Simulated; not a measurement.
# Transmission: alkanedithiol-2 between two Ir chains

The transmission of alkanedithiol-2 between two Ir chains, at zero bias (PBE). The grey steps count the channels that the perfect lead has open at each energy, the most that could pass. Where they leave the plot they lie above its upper end. Spin–orbit coupling is left out. Both spins are treated alike.

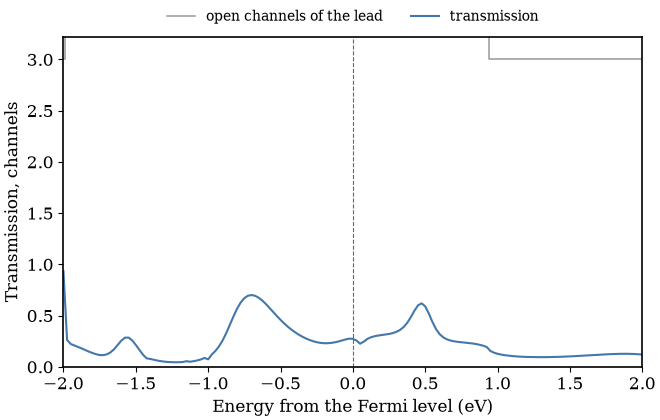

At the Fermi level the lead offers six channels for each spin, of which 0.274 gets through. That makes a conductance of 0.274 G₀ (G₀ = 2e²/h) at low temperature; averaged over the energies that count at 300 K it is 0.262 G₀. Within this window the smallest share passes near −1.2 eV: 0.045 of six channels. The leads are straight, evenly spaced chains, which a free chain of such atoms needn't be. Between the leads the chain isn't straight: an atom stands 1.2 Å off the axis. Semilocal functionals put molecular levels too close to the Fermi level, which as a rule makes such conductances too large.

Values given without a source come from calculations.

The run (SCF and transmission, PBE, H2Ir8CS, 24 atoms, k-mesh 1×1×2, cutoff 420 eV) took 1.9 min on 4 threads of AMD EPYC 9R14 (Zen 4), shared host.
